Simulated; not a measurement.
## The vacancy V_Si in SiO2 (P4_2/mnm) at charge −2

One charge state (−2) of a vacancy in SiO2 (P4_2/mnm), run in a cell of 96 host atoms with 1 Si taken out.

Calculated with an electronic-structure code; plane-wave PAW DFT, r2SCAN; relaxation and single points of a defect supercell at fixed charge in a uniform background.

### Step 1. The starting structure

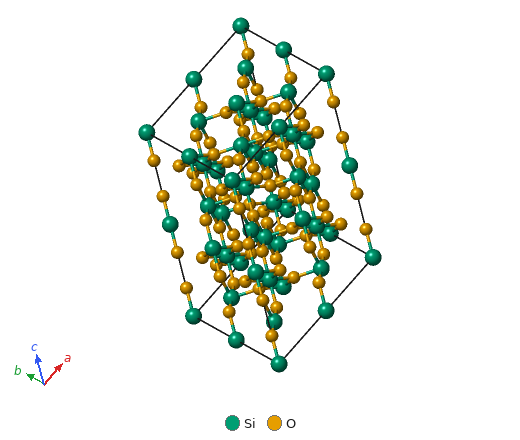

The starting structure, seen slightly off an axis (silicon teal, oxygen orange). Some periodic images of atoms are drawn too.

The cell holds 95 atoms: 31 Si and 64 O. Cell: a = 9.926 Å, b = 9.926 Å, c = 11.836 Å, α = 53.4°, β = 53.4°, γ = 73.2°. It derives from SiO2 (space group P4_2/mnm). Nearest the centre at fractional (0.500, 0.500, 0.500): O24 at 1.76 Å, O22 at 1.76 Å, O83 at 1.76 Å, O81 at 1.76 Å, O88 at 1.81 Å, O79 at 1.81 Å, Si74 at 2.67 Å, Si14 at 2.67 Å. The cell carries charge −2.

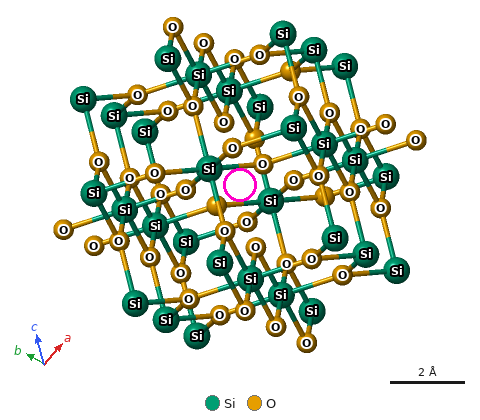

The atoms within 5 Å of the centre. A ring marks the centre wherever it is empty.

Known beforehand: the electronic dielectric constant, (3.41, 3.41, 3.58), and the static one, (11.60, 11.60, 9.01), computed on the host (DFPT, PBEsol, on the r2SCAN cell), and a cell off the functional's own equilibrium shifts the ionic part.

The cell's shortest repeat is 9.9 Å.

### Step 2. Relaxation, r2SCAN

Random displacements of about 0.05 Å break the site symmetry at the start, so that the relaxation can reach a distorted minimum if there is one. Forces are taken at one point at (¼, ¼, ¼). The cell holds 2 electrons more than the neutral one, with a uniform background that keeps it neutral on the whole.

qm2.relax/input.yaml reads:

```yaml
crystal:
  lattice:
    - [0.0, 8.36959071, 5.3368095]
    - [8.36959071, 0.0, 5.3368095]
    - [8.36959071, 8.36959071, 0.0]
  atoms:
    - { symbol: Si, position: [0.0, 0.0, 0.0] }
    - { symbol: Si, position: [0.25, 0.25, 0.25] }
[... 1 atom line left out ...]
    - { symbol: Si, position: [0.375, 0.375, 0.375] }
[... 9 atom lines left out ...]
    - { symbol: Si, position: [0.25, 0.25, 0.75] }
[... 1 atom line left out ...]
    - { symbol: Si, position: [0.375, 0.375, 0.875] }
[... 1 atom line left out ...]
    - { symbol: O, position: [0.25, 0.25, 0.90305167] }
[... 1 atom line left out ...]
    - { symbol: O, position: [0.25, 0.25, 0.59694833] }
    - { symbol: O, position: [0.02805167, 0.22194833, 0.875] }
    - { symbol: O, position: [0.27805167, 0.47194833, 0.625] }
    - { symbol: O, position: [0.22194833, 0.02805167, 0.875] }
    - { symbol: O, position: [0.47194833, 0.27805167, 0.625] }
[... 3 atom lines left out ...]
    - { symbol: Si, position: [0.375, 0.875, 0.375] }
    - { symbol: O, position: [0.0, 0.5, 0.15305167] }
    - { symbol: O, position: [0.25, 0.75, 0.40305167] }
    - { symbol: O, position: [0.0, 0.5, 0.34694833] }
[... 3 atom lines left out ...]
    - { symbol: O, position: [0.22194833, 0.52805167, 0.375] }
    - { symbol: O, position: [0.47194833, 0.77805167, 0.125] }
[... 2 atom lines left out ...]
    - { symbol: Si, position: [0.125, 0.625, 0.625] }
[... 1 atom line left out ...]
    - { symbol: O, position: [0.0, 0.5, 0.65305167] }
[... 1 atom line left out ...]
    - { symbol: O, position: [0.0, 0.5, 0.84694833] }
    - { symbol: O, position: [0.25, 0.75, 0.59694833] }
[... 2 atom lines left out ...]
    - { symbol: O, position: [0.22194833, 0.52805167, 0.875] }
    - { symbol: O, position: [0.47194833, 0.77805167, 0.625] }
[... 3 atom lines left out ...]
    - { symbol: Si, position: [0.875, 0.375, 0.375] }
    - { symbol: O, position: [0.5, 0.0, 0.15305167] }
    - { symbol: O, position: [0.75, 0.25, 0.40305167] }
    - { symbol: O, position: [0.5, 0.0, 0.34694833] }
[... 1 atom line left out ...]
    - { symbol: O, position: [0.52805167, 0.22194833, 0.375] }
    - { symbol: O, position: [0.77805167, 0.47194833, 0.125] }
[... 4 atom lines left out ...]
    - { symbol: Si, position: [0.625, 0.125, 0.625] }
[... 1 atom line left out ...]
    - { symbol: O, position: [0.5, 0.0, 0.65305167] }
[... 1 atom line left out ...]
    - { symbol: O, position: [0.5, 0.0, 0.84694833] }
    - { symbol: O, position: [0.75, 0.25, 0.59694833] }
    - { symbol: O, position: [0.52805167, 0.22194833, 0.875] }
    - { symbol: O, position: [0.77805167, 0.47194833, 0.625] }
[... 3 atom lines left out ...]
    - { symbol: Si, position: [0.75, 0.75, 0.25] }
    - { symbol: Si, position: [0.625, 0.625, 0.125] }
[... 1 atom line left out ...]
    - { symbol: O, position: [0.5, 0.5, 0.15305167] }
    - { symbol: O, position: [0.75, 0.75, 0.40305167] }
    - { symbol: O, position: [0.5, 0.5, 0.34694833] }
    - { symbol: O, position: [0.75, 0.75, 0.09694833] }
    - { symbol: O, position: [0.52805167, 0.72194833, 0.375] }
    - { symbol: O, position: [0.77805167, 0.97194833, 0.125] }
    - { symbol: O, position: [0.72194833, 0.52805167, 0.375] }
[... 2 atom lines left out ...]
    - { symbol: Si, position: [0.625, 0.625, 0.625] }
[... 1 atom line left out ...]
    - { symbol: O, position: [0.5, 0.5, 0.65305167] }
[... 1 atom line left out ...]
    - { symbol: O, position: [0.5, 0.5, 0.84694833] }
[... 4 atom lines left out ...]
    - { symbol: O, position: [0.97194833, 0.77805167, 0.625] }
  host:
    repeats: [2, 2, 2]
    atoms:
      - { symbol: Si, position: [0.0, 0.0, 0.0] }
      - { symbol: Si, position: [0.5, 0.5, 0.5] }
      # ... 10 more atoms of the perfect host
total_charge: -2
basis:
  ecutwfc: 500
  xc_grid: 2
hamiltonian:
  xc: r2scan
  pseudopotentials: { kind: paw, paw: { folder: soft_1 } }
kpoints:
  mp_grid: { grid: [1, 1, 1], shift: [0.25, 0.25, 0.25] }
scf:
  occupations: { method: fixed }
  max_iter: 80
output:
  forces: true
  charged_corrections:
    epsilon: [3.41, 3.41, 3.58]
    static_epsilon: [11.6, 11.6, 9.01]
    defect_position: [0.5, 0.5, 0.5]
relax:
  f_tol: 0.02
  max_steps: 80
  random_displacement: { amplitude: 0.05, seed: 6319 }
checkpoint:
  write: "../qm2.relax.run"
  compress: false
  write_wavefunctions: true
  write_every: 100000
```

The run is started by

```console
dft run input.yaml --threads 4 --pin off --max-ram 15073MiB --backend cpu --events-out ev --progress --plain --runs-dir out
```

Numbers of over 12 decimals in the logs are rounded to 6 here.

The program printed:

```text
[... repeated set-up lines and file paths are left out, and long positions are rounded to six places ...]
Engine: dft, aarch64-unknown-linux-gnu
Pseudopotentials: kind: paw
Pseudopotential: Si, paw, valence charge 4, recommended cutoff 500 eV (meta_gga), soft_1/Si.paw
Pseudopotential: O, paw, valence charge 6, recommended cutoff 500 eV (meta_gga), soft_1/O.paw
Functional definition: r2SCAN
  parameter k0 = 0.174
  parameter k1 = 0.065
  parameter a1 = 4.9479
  exchange = r2scan_x(k0 = k0, k1 = k1, a1 = a1)
  correlation = r2scan_c
Crystal: 95 atoms, lattice volume = 747.688 Å³
Basis set: ecut = 500 eV, 18959 PW (Γ), exchange–correlation on 150×150×180 points (8 copies of the dense FFT grid, shifted against one another)
Bands: 350, of which v1, the nominal top of the filled ones, is band 255 counted from 1 (254 counted from 0)
Symmetry: 1 space group operations
k-points: 1
Non-local potential: Si, projectors of the file, l = 0: 2, l = 1: 2, l = 2: 1
Non-local potential: O, projectors of the file, l = 0: 2, l = 1: 2, l = 2: 1
PAW form: soft (Blöchl's): semilocal exchange-correlation on the pseudo side does not see the compensation charge
PAW frozen core: Si, regenerated for the run's functional (the file was generated under x = pbe(κ = 0.804, μ = 0.219515), c = pbe(β = 0.066725))
PAW frozen core: O, regenerated for the run's functional (the file was generated under x = pbe(κ = 0.804, μ = 0.219515), c = pbe(β = 0.066725))
PAW one-centre angular grid: Si, 302 points (default); XC on 160 Gauss nodes
PAW one-centre angular grid: O, 302 points (default); XC on 160 Gauss nodes
Initial density: superposition of atomic densities (chi_scale 0.1, normalization cell, long waves kept (reshape's long-wave potential 0.28 eV rms))
Initial wavefunctions: pseudopotential atomic-orbital guess
Functional: x = r2scan, c = r2scan; τ floored in thin density (d = 2e-4 eV/Å³)
SCF iter   1: F=—  HF=-56283.170171 eV  |F-HF|=—  |Δ(HF+E_count)|=         —  Δρ=1.38e-1  dr2=1.20e2  dr2_τ=1.68e1  ethr=3.10e-3  ⟨swp⟩=6.0  Hψ=1315  notcnv=0  defer=93
preconditioner: auto → Resta (q_TF=auto, 2.560 Å⁻¹)  ε∞=3.2  [insulator: Δε(μ)=0.281 eV  Ē_g=20.740 eV  n_scr=200 (ndim 8)  ℏωp=30.7 eV  f_vac=0.000  ε∞_Penn≈3.2]
SCF iter   2: F=—  HF=-56267.151446 eV  |F-HF|=—  |Δ(HF+E_count)|=    1.60e1  Δρ=5.97e-2  dr2=1.97e1  dr2_τ=2.61e0  ethr=3.10e-3  ⟨swp⟩=3.0  Hψ=620  notcnv=0  defer=93
SCF iter   3: F=—  HF=-56272.836235 eV  |F-HF|=—  |Δ(HF+E_count)|=    5.68e0  Δρ=5.16e-2  dr2=1.83e1  dr2_τ=1.68e0  ethr=3.10e-3  ⟨swp⟩=3.0  Hψ=564  notcnv=0  defer=92
SCF iter   4: F=—  HF=-56270.210659 eV  |F-HF|=—  |Δ(HF+E_count)|=    2.63e0  Δρ=2.70e-2  dr2=4.39e0  dr2_τ=2.37e-1  ethr=3.10e-3  ⟨swp⟩=3.0  Hψ=558  notcnv=0  defer=93
SCF iter   5: F=—  HF=-56271.721486 eV  |F-HF|=—  |Δ(HF+E_count)|=    1.51e0  Δρ=4.46e-2  dr2=1.75e1  dr2_τ=9.51e-1  ethr=8.60e-4  ⟨swp⟩=3.0  Hψ=559  notcnv=0  defer=93  recentre
SCF iter   6: F=—  HF=-56271.439507 eV  |F-HF|=—  |Δ(HF+E_count)|=   2.82e-1  Δρ=3.59e-2  dr2=1.16e1  dr2_τ=5.08e-1  ethr=8.60e-4  ⟨swp⟩=3.0  Hψ=565  notcnv=0  defer=93
SCF iter   7: F=—  HF=-56270.633698 eV  |F-HF|=—  |Δ(HF+E_count)|=   8.06e-1  Δρ=2.34e-2  dr2=5.22e0  dr2_τ=1.66e-1  ethr=8.60e-4  ⟨swp⟩=2.0  Hψ=456  notcnv=0  defer=93
SCF iter   8: F=—  HF=-56270.302548 eV  |F-HF|=—  |Δ(HF+E_count)|=   3.31e-1  Δρ=1.26e-2  dr2=1.37e0  dr2_τ=3.06e-2  ethr=8.60e-4  ⟨swp⟩=2.0  Hψ=359  notcnv=0  defer=92
SCF iter   9: F=—  HF=-56270.238533 eV  |F-HF|=—  |Δ(HF+E_count)|=   6.40e-2  Δρ=9.33e-3  dr2=6.04e-1  dr2_τ=1.84e-2  ethr=2.69e-4  ⟨swp⟩=2.0  Hψ=260  notcnv=0  defer=92
SCF iter  10: F=—  HF=-56270.249022 eV  |F-HF|=—  |Δ(HF+E_count)|=   1.05e-2  Δρ=1.08e-2  dr2=1.23e0  dr2_τ=4.44e-2  ethr=1.18e-4  ⟨swp⟩=2.0  Hψ=454  notcnv=0  defer=93
SCF iter  11: F=—  HF=-56270.210712 eV  |F-HF|=—  |Δ(HF+E_count)|=   3.83e-2  Δρ=6.23e-3  dr2=3.46e-1  dr2_τ=2.03e-2  ethr=1.18e-4  ⟨swp⟩=2.0  Hψ=269  notcnv=0  defer=93
SCF iter  12: F=—  HF=-56270.198930 eV  |F-HF|=—  |Δ(HF+E_count)|=   1.18e-2  Δρ=4.76e-3  dr2=1.58e-1  dr2_τ=3.88e-3  ethr=6.79e-5  ⟨swp⟩=2.0  Hψ=359  notcnv=0  defer=92
SCF iter  13: F=—  HF=-56270.192245 eV  |F-HF|=—  |Δ(HF+E_count)|=   6.68e-3  Δρ=2.53e-3  dr2=3.63e-2  dr2_τ=1.01e-3  ethr=3.09e-5  ⟨swp⟩=2.0  Hψ=260  notcnv=0  defer=92
SCF iter  14: F=—  HF=-56270.189496 eV  |F-HF|=—  |Δ(HF+E_count)|=   2.75e-3  Δρ=1.97e-3  dr2=2.89e-2  dr2_τ=8.57e-4  ethr=7.12e-6  ⟨swp⟩=2.0  Hψ=267  notcnv=0  defer=92
SCF iter  15: F=—  HF=-56270.187881 eV  |F-HF|=—  |Δ(HF+E_count)|=   1.61e-3  Δρ=1.14e-3  dr2=1.12e-2  dr2_τ=4.91e-4  ethr=5.67e-6  ⟨swp⟩=2.0  Hψ=453  notcnv=0  defer=92
SCF iter  16: F=—  HF=-56270.187382 eV  |F-HF|=—  |Δ(HF+E_count)|=   4.98e-4  Δρ=6.49e-4  dr2=3.50e-3  dr2_τ=1.03e-4  ethr=2.20e-6  ⟨swp⟩=2.0  Hψ=260  notcnv=0  defer=92
SCF iter  17: F=—  HF=-56270.187925 eV  |F-HF|=—  |Δ(HF+E_count)|=   5.43e-4  Δρ=4.14e-4  dr2=8.70e-4  dr2_τ=6.16e-5  ethr=6.86e-7  ⟨swp⟩=2.0  Hψ=267  notcnv=0  defer=91
SCF iter  18: F=—  HF=-56270.187889 eV  |F-HF|=—  |Δ(HF+E_count)|=   3.67e-5  Δρ=2.50e-4  dr2=4.47e-4  dr2_τ=3.05e-5  ethr=1.71e-7  ⟨swp⟩=2.0  Hψ=452  notcnv=0  defer=91
SCF iter  19: F=—  HF=-56270.187871 eV  |F-HF|=—  |Δ(HF+E_count)|=   1.73e-5  Δρ=7.41e-5  dr2=2.48e-5  dr2_τ=2.28e-6  ethr=8.77e-8  ⟨swp⟩=1.0  Hψ=259  notcnv=0  defer=91
SCF iter  20: F=—  HF=-56270.187874 eV  |F-HF|=—  |Δ(HF+E_count)|=   2.89e-6  Δρ=7.20e-5  dr2=4.66e-5  dr2_τ=3.02e-6  ethr=4.86e-9  ⟨swp⟩=2.0  Hψ=456  notcnv=0  defer=91
SCF iter  21: F=—  HF=-56270.187875 eV  |F-HF|=—  |Δ(HF+E_count)|=   2.16e-7  Δρ=6.61e-5  dr2=2.64e-5  dr2_τ=1.90e-6  ethr=4.86e-9  ⟨swp⟩=2.0  Hψ=456  notcnv=0  defer=91
SCF iter  22: F=-56270.187872 eV  HF=-56270.187874 eV  |F-HF|=1.79e-6  |Δ(HF+E_count)|=   8.69e-7  Δρ=2.12e-5  dr2=2.84e-6  dr2_τ=2.11e-7  ethr=1.96e-9  ⟨swp⟩=3.0  Hψ=834  notcnv=0
SCF 1 converged in 22 iterations: F = -56270.187872 eV  dr2 = 2.84e-6
  greatest PAW one-centre occupation: 0.880 electrons in one spin orbital (limit 2), on the O atom at site 78 (counted from 0), in its partial waves of l = 0
relax step   1: F+E_penalty+E_count = -56270.18787193 eV  Δ(F+E_penalty+E_count) = +0.000e0 eV  max|allowed force component| = 4.746e0 eV/Å  Δτ_max = 0.0000 Å  (22 SCF iters, dr2 threshold 1.00e-5 eV, accepted)
[... the SCF cycles and remarks between the steps are left out from here to the last step ...]
relax step   2: F+E_penalty+E_count = -56273.35893559 eV  Δ(F+E_penalty+E_count) = -3.171e0 eV  max|allowed force component| = 3.551e0 eV/Å  Δτ_max = 0.0895 Å  (14 SCF iters, dr2 threshold 1.00e-4 eV, accepted)
relax step   3: F+E_penalty+E_count = -56275.58556245 eV  Δ(F+E_penalty+E_count) = -2.227e0 eV  max|allowed force component| = 3.145e-1 eV/Å  Δτ_max = 0.1133 Å  (10 SCF iters, dr2 threshold 1.00e-4 eV, accepted)
relax step   4: F+E_penalty+E_count = -56275.61512680 eV  Δ(F+E_penalty+E_count) = -2.956e-2 eV  max|allowed force component| = 2.626e-1 eV/Å  Δτ_max = 0.0621 Å  (10 SCF iters, dr2 threshold 6.18e-6 eV, accepted)
relax step   5: F+E_penalty+E_count = -56275.63753279 eV  Δ(F+E_penalty+E_count) = -2.241e-2 eV  max|allowed force component| = 3.871e-2 eV/Å  Δτ_max = 0.0285 Å  (9 SCF iters, dr2 threshold 4.31e-6 eV, accepted)
relax step   6: F+E_penalty+E_count = -56275.63449123 eV  Δ(F+E_penalty+E_count) = +3.042e-3 eV  max|allowed force component| = 9.041e-2 eV/Å  Δτ_max = 0.0108 Å  (10 SCF iters, rejected (line search))
SCF iter   1: F=—  HF=-56275.636372 eV  |F-HF|=—  |Δ(HF+E_count)|=         —  Δρ=5.65e-4  dr2=1.27e-3  dr2_τ=1.57e-2  ethr=2.82e-6  ⟨swp⟩=5.0  Hψ=693  notcnv=0  defer=93
SCF iter   2: F=—  HF=-56275.637533 eV  |F-HF|=—  |Δ(HF+E_count)|=   1.16e-3  Δρ=3.33e-4  dr2=4.85e-4  dr2_τ=2.62e-5  ethr=2.50e-7  ⟨swp⟩=2.0  Hψ=584  notcnv=0  defer=93
SCF iter   3: F=—  HF=-56275.637774 eV  |F-HF|=—  |Δ(HF+E_count)|=   2.40e-4  Δρ=6.15e-4  dr2=3.54e-3  dr2_τ=1.78e-4  ethr=9.52e-8  ⟨swp⟩=3.0  Hψ=490  notcnv=0  defer=88  recentre
SCF iter   4: F=—  HF=-56275.637525 eV  |F-HF|=—  |Δ(HF+E_count)|=   2.48e-4  Δρ=1.13e-4  dr2=9.88e-5  dr2_τ=8.14e-6  ethr=9.52e-8  ⟨swp⟩=3.0  Hψ=462  notcnv=0  defer=87
SCF iter   5: F=—  HF=-56275.638210 eV  |F-HF|=—  |Δ(HF+E_count)|=   6.85e-4  Δρ=6.04e-5  dr2=2.09e-5  dr2_τ=1.94e-6  ethr=1.94e-8  ⟨swp⟩=2.0  Hψ=271  notcnv=0  defer=87
SCF iter   6: F=—  HF=-56275.638210 eV  |F-HF|=—  |Δ(HF+E_count)|=   2.59e-7  Δρ=3.56e-5  dr2=6.01e-6  dr2_τ=5.68e-7  ethr=4.10e-9  ⟨swp⟩=2.0  Hψ=457  notcnv=0  defer=87
SCF iter   7: F=—  HF=-56275.638211 eV  |F-HF|=—  |Δ(HF+E_count)|=   8.97e-7  Δρ=1.82e-5  dr2=2.35e-6  dr2_τ=2.47e-7  ethr=1.18e-9  ⟨swp⟩=2.0  Hψ=460  notcnv=0  defer=87
SCF iter   8: F=—  HF=-56275.638211 eV  |F-HF|=—  |Δ(HF+E_count)|=   1.12e-7  Δρ=5.25e-6  dr2=1.81e-7  dr2_τ=1.61e-8  ethr=4.60e-10  ⟨swp⟩=2.0  Hψ=460  notcnv=0  defer=87
SCF iter   9: F=-56275.638211 eV  HF=-56275.638211 eV  |F-HF|=2.37e-8  |Δ(HF+E_count)|=   1.39e-8  Δρ=3.15e-6  dr2=4.59e-8  dr2_τ=4.01e-9  ethr=1.96e-11  ⟨swp⟩=4.0  Hψ=1056  notcnv=0
SCF 7 converged in 9 iterations: F = -56275.638211 eV  dr2 = 4.59e-8
relax step   7: F+E_penalty+E_count = -56275.63821106 eV  Δ(F+E_penalty+E_count) = -6.783e-4 eV  max|allowed force component| = 7.873e-3 eV/Å  Δτ_max = 0.0039 Å  (9 SCF iters, accepted)
NSCF: frozen V_eff on 1 k-points
the band table was solved once a step of the walk had ended and its energy, with any forces and stress, was formed, with the checks that follow a solve (1793 applications of the Hamiltonian). They found nothing against the state; [...]
iter 1 solved again at ethr=9.01e-12 eV; its pass at ethr=3.10e-3 eV (dr2=4.60e-8 eV) is discarded
SCF iter   1: F=—  HF=-56275.638211 eV  |F-HF|=—  |Δ(HF+E_count)|=         —  Δρ=3.15e-6  dr2=4.59e-8  dr2_τ=4.01e-9  ethr=9.01e-12  ⟨swp⟩=1.0  Hψ=973  notcnv=0
SCF iter   2: F=-56275.638211 eV  HF=-56275.638211 eV  |F-HF|=5.22e-8  |Δ(HF+E_count)|=   1.59e-9  Δρ=2.71e-6  dr2=6.27e-8  dr2_τ=4.01e-9  ethr=8.99e-12  ⟨swp⟩=4.0  Hψ=824  notcnv=0
SCF 8 converged in 2 iterations: F = -56275.638211 eV  dr2 = 6.27e-8
NSCF: frozen V_eff on 1 k-points
the band table was solved once a step of the walk had ended and its energy, with any forces and stress, was formed, with the checks that follow a solve (1159 applications of the Hamiltonian). They found nothing against the state; [...]
SCF converged after 2 iterations
Free energy (F): -56275.638211 eV
Harris-Foulkes:  -56275.638211 eV  (|F-HF|=5.22e-8)
Internal energy: -56275.638211 eV  (E = F + TS)
E sigma→0 (E₀):  -56275.638211 eV
Fermi energy:    9.684670 eV
--- Per-component energies (eV) ---
  E_band       = 525.440731
  E_kinetic    = 12674.975439
  E_local      = -19667.821467  (includes V_loc(G=0)·N_el)
  E_nonlocal   = 3919.002087
  E_hartree    = 7225.350826
  E_xc         = -6315.401530
  E_vxc        = -8328.600630  (∫ρ·V_xc dr)
  E_paw        = -26680.985737  (= ΣΔE_a)
  E_vpaw       = -3020.210547  (= ΣTr[D̂ρ^β])
  E_aug_tail   = 0.019967  (compensation charges beyond the density's cutoff)
  E_vtau       = 497.374320  (kinetic-family band-sum trace: ∫τ·v_τ [+ j·A + Jᵃ·Aᵃ] dr)
  E_ewald      = -27426.364138
  E_core_change = -4.413658  (= ΣΔE_core)
  E_smearing   = -0.000000  (= −TS)
  E_closure    = 0.000000  (closes the sum)
  E_deformation_potential = -37.737988  (in the stress; not in F)
  Σ components = -56275.638211   (vs F -56275.638211, Δ=0.00e0)
--- Forces (eV/Å), atoms counted from 1 ---
  atom   1  Si    -0.00187317    -0.00032025    -0.00066213
  atom   2  Si    -0.00347173     0.00311893    -0.00150769
  [... 11 atoms left out ...]
  atom  14  Si    -0.00082514     0.00654702    -0.00006152
  [... 7 atoms left out ...]
  atom  22  O     -0.00123405    -0.00055450     0.00144471
  [... 1 atom left out ...]
  atom  24  O     -0.00553639    -0.00005691     0.00371952
  [... 5 atoms left out ...]
  atom  30  O     -0.00662678    -0.00023562     0.00314796
  [... 23 atoms left out ...]
  atom  54  O     -0.00284454    -0.00265100     0.00244521
  [... 19 atoms left out ...]
  atom  74  Si    -0.00656064     0.00041895    -0.00284438
  [... 4 atoms left out ...]
  atom  79  O     -0.00352771     0.00080477     0.00506371
  [... 1 atom left out ...]
  atom  81  O      0.00612345     0.00385389     0.00006923
  [... 1 atom left out ...]
  atom  83  O     -0.00190863    -0.00537621    -0.00148902
  [... 4 atoms left out ...]
  atom  88  O      0.00091821     0.00074240    -0.00397920
  [... 7 atoms left out ...]
  max |Σ_I F_I| component: 1.54e-3 eV/Å
--- Charged-cell corrections in eV (Makov–Payne, q = -2.000 e, ε = [11.600, 11.600, 9.010]) ---
  F (periodic)     = -56275.638211  (uncorrected; the corrections below are reported, never added to it)
  E_corr1          = +0.859523  (monopole, q²α_M/2ε̄L, of the cell on which ε is isotropic)
  F Makov-Payne    = -56274.778688  (F + E_corr1; no measured alignment; for a localised charge, not one spread in a band: unchecked)
  no potential alignment in this run, which stands beside a crystal: run the host's input off dft write-host-input, and read the two finished runs by dft place-levels (neither reads a slab, a wire or a sheet, whose cell leaves a vacuum)
--- Band table (eV) ---
  k-point 0: bands = ["-13.7280", "-13.0587", "-12.9326", "-12.8238", [... 342 left out ...] "23.6485", "23.7018", "23.7794", "23.8143"]
--- Relaxed structure (7 steps of the walk, 6 accepted, 0 SCFs on fresh bases) ---
  F+E_penalty+E_count = -56275.63821106 eV   max|allowed force component| = 7.873e-3 eV/Å
  atoms:
    - { symbol: Si, position: [0.000760, 0.000257, -0.000451] }
    - { symbol: Si, position: [0.250281, 0.249830, 0.250055] }
    [... 11 atoms left out ...]
    - { symbol: Si, position: [0.262192, 0.261772, 0.737837] }
    [... 7 atoms left out ...]
    - { symbol: O, position: [0.261778, 0.469309, 0.635032] }
    [... 1 atom left out ...]
    - { symbol: O, position: [0.469738, 0.261306, 0.635089] }
    [... 5 atoms left out ...]
    - { symbol: O, position: [0.249918, 0.751223, 0.402083] }
    [... 23 atoms left out ...]
    - { symbol: O, position: [0.751642, 0.249493, 0.402078] }
    [... 19 atoms left out ...]
    - { symbol: Si, position: [0.739255, 0.738804, 0.261260] }
    [... 4 atoms left out ...]
    - { symbol: O, position: [0.500567, 0.500102, 0.339318] }
    [... 1 atom left out ...]
    - { symbol: O, position: [0.531704, 0.739201, 0.364011] }
    [... 1 atom left out ...]
    - { symbol: O, position: [0.739709, 0.531244, 0.364112] }
    [... 4 atoms left out ...]
    - { symbol: O, position: [0.500912, 0.500443, 0.659776] }
    [... 7 atoms left out ...]
```

It took 3.1 min on 4 threads of Arm Neoverse V2, shared host; peak memory 2.4 GiB; 12 min of CPU time.

(Continued in part 2 of 2.)

[Logs are printed without paths, hosts, clocks, repeated set-up lines and the standing remarks that a program may print on its own settings, such as how far it seeks lower states.]

[Hosts, paths, dates, database ids (printed as entryN), source tags and the programs' standing remarks are cut or masked in the printed files.]

[A defect's name tells the site on which it was built; relaxed atoms can leave that site.]

[For some hosts the program warned that the k-mesh of the response run may be too coarse for force constants and the static dielectric constant; such warnings are not shown here.]
